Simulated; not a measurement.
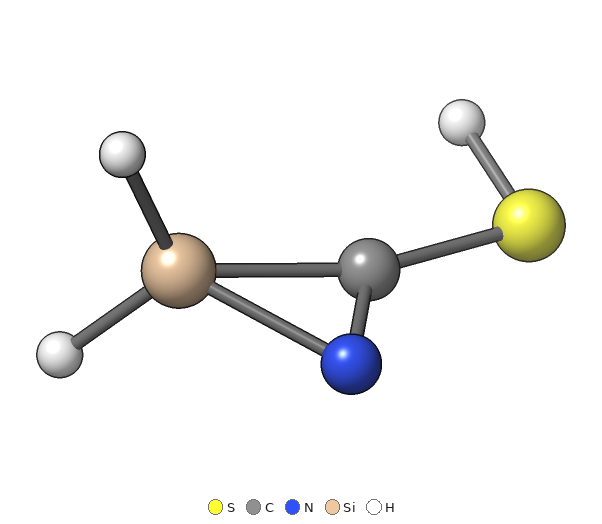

Every bond is drawn as one stick, whatever its order.

The computed structure is the end point of a PBE0-D4/def2-TZVP optimisation. No frequency run is at hand to confirm it as a minimum.

Question: Count the atoms of each element.

Answer: CH₃NSSi, 7 atoms: 1 carbon, 3 hydrogen, 1 nitrogen, 1 sulfur and 1 silicon.

Question: Name some functional groups or characteristic bonds that it holds.

Answer: Among them: thiol, imine, Si–H bond, Si–N bond.

Question: Count the bonded pairs by element.

Answer: 2 Si–H, 1 C–S, 1 C–N, 1 N–Si, 1 C–Si, 1 S–H.

Question: How many atoms are distinct by symmetry?

Answer: 6: 1 S, 1 C, 1 N, 1 Si, 1 H, 2 H.

The PBE0-D4/def2-TZVP relaxation behind this (7 atoms in its input) needed 9.5 s on 2 threads of AMD EPYC 9B45. The host was shared with other jobs. The program was a development build.
